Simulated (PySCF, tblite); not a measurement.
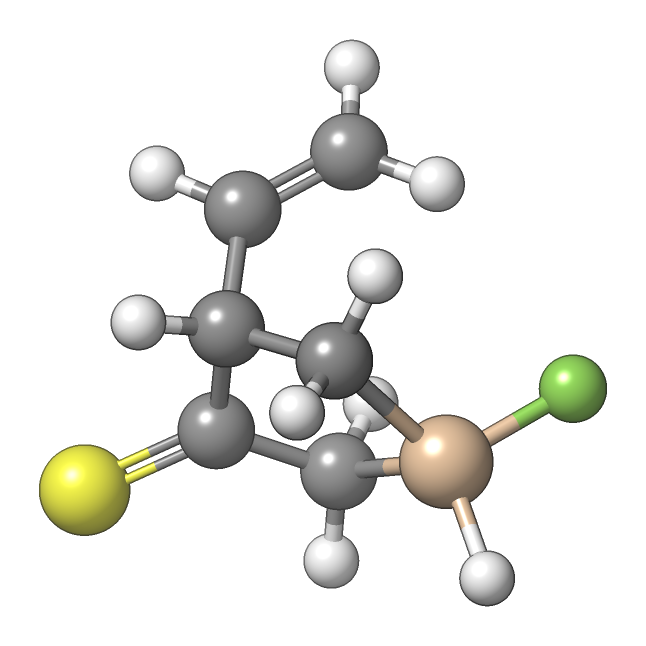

The picture shows a molecular structure as a ball-and-stick model. Multiple sticks mark multiple bonds (one Kekulé form). Colours: carbon grey, silicon light orange, fluorine green, sulfur yellow, hydrogen white.

The computed structure is the end point of a GFN2-xTB optimisation. A GFN2-xTB frequency run at this geometry shows a minimum.

What does the picture show?

It has 18 atoms: 6 carbon, 9 hydrogen, 1 fluorine, 1 sulfur and 1 silicon (C₆H₉FSSi). Its SMILES string is `C=C[C@@H]1C[Si@H](F)CC1=S`. Independent rings (smallest set): 1 of 5 members. Among its groups: alkene, Si–H bond. This geometry has C1 symmetry. Coordination, clear cases only: 3 C trigonal planar; 3 C tetrahedral.

The parts below concern this one geometry. Atoms keep their numbers from picture to picture.

Electronic properties

A GFN2-xTB frequency run at this geometry shows a minimum. Level of theory: PBE0/pcSseg-1, gas phase (PySCF 2.14.0).

> Estimate the dipole moment.

1.64 D.

> Give the HOMO–LUMO gap at this level.

4.20 eV.

> Give the HOMO energy (Kohn–Sham orbital) at this level.

−6.36 eV.

NMR shielding

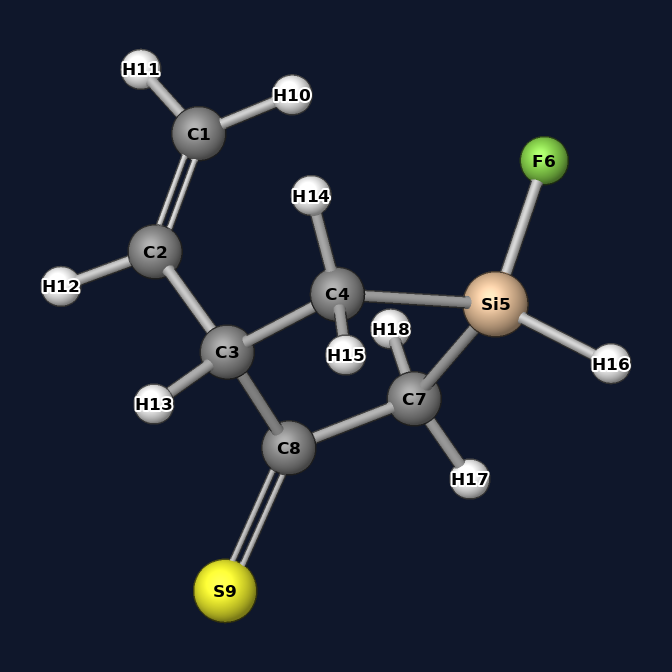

The questions are on isotropic NMR shieldings of the H atoms. A GFN2-xTB frequency run at this geometry shows a minimum. Level of theory: GIAO PBE0/pcSseg-1 NMR shielding, non-relativistic, gas phase (PySCF 2.14.0).

Give the isotropic NMR shieldings of the H atoms atom by atom.

```tsv
atom	σ (ppm)
H10	25.71
H11	26.05
H12	25.10
H13	27.50
H14	30.03
H15	30.26
H16	26.22
H17	28.75
H18	28.19
```

Ring current

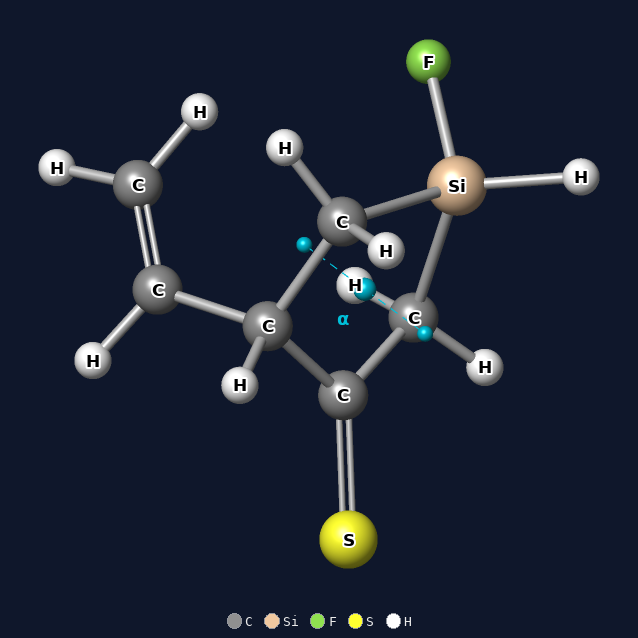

The small points mark where nucleus-independent chemical shifts (NICS) were computed: at the centre of each lettered ring and 1 Å above and below it. A GFN2-xTB frequency run at this geometry shows a minimum. Level of theory: GIAO PBE0/pcSseg-1 NMR shielding, non-relativistic, gas phase (PySCF 2.14.0).

Give NICS(0), NICS(1) and the out-of-plane component NICS(1)zz for each ring (means of the two sides).

```csv
ring,members,NICS(0),NICS(1),NICS(1)zz
α,C4Si,0.8,−2.3,−1.5
```

Values in ppm.

> What do the values say about the ring currents?

Ring α: weak, as in a non-aromatic ring. NICS is one index among several.

Quadrupole coupling

A GFN2-xTB frequency run at this geometry shows a minimum. Electric field gradients from the ground-state density, PBE0/pcSseg-1 (PySCF 2.14.0), non-relativistic apart from any core potentials.

Give the largest field-gradient component, the quadrupole coupling constant and the asymmetry for 33S at S9 (Q = −67.81 mb).

| atom | V_zz (a.u.) | e²qQ/h (MHz) | η |
| --- | --- | --- | --- |
| S9 | −2.904 | 46.3 | 0.20 |

The geometry is semi-empirical. Around Si such bond lengths and angles can be off by a tenth of an ångström or more and by several degrees, and values that hang on the shape move with them.

Wall times with 18 atoms in the input: PBE0/pcSseg-1 NMR shielding in PySCF, 91 s, on one thread of Arm Neoverse N1. The times give a sense of scale. The hosts were shared, so the times are rough.
